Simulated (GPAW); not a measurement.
# What passes: CN in line between two Al chains

The transmission of CN in line between two Al chains, at zero bias (PBE in GPAW, DZP basis). The grey steps count the channels that the perfect lead has open at each energy, the most that could pass. Both spins are treated alike.

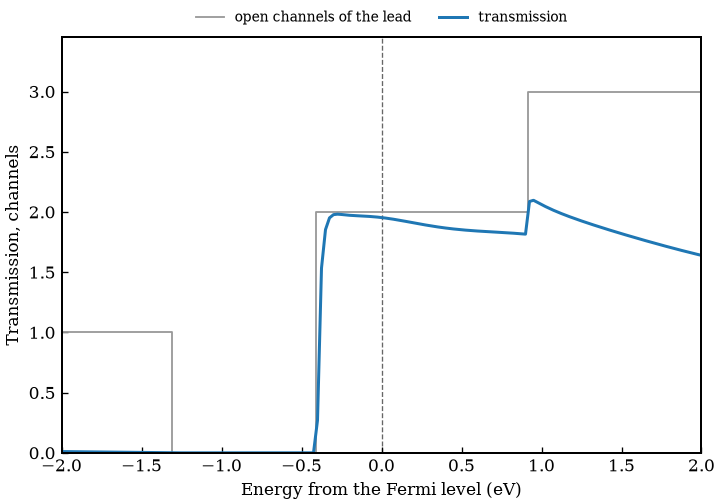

At the Fermi level the lead offers two channels for each spin, of which 1.95 get through. That makes a conductance of 1.95 G₀ (G₀ = 2e²/h). From −0.3 to 0.2 eV over 95 % of what the lead offers passes. The leads are straight, evenly spaced chains, which a free chain of such atoms needn't be.

Unless a measurement is named, the values are calculated.

The run (GPAW, transmission, PBE, LCAO, Al14CN, 16 atoms, k-mesh 1×1×2, basis dzp, transverse mesh 1×1) took 2.3 min on 1 thread of Arm Neoverse V1, shared host.
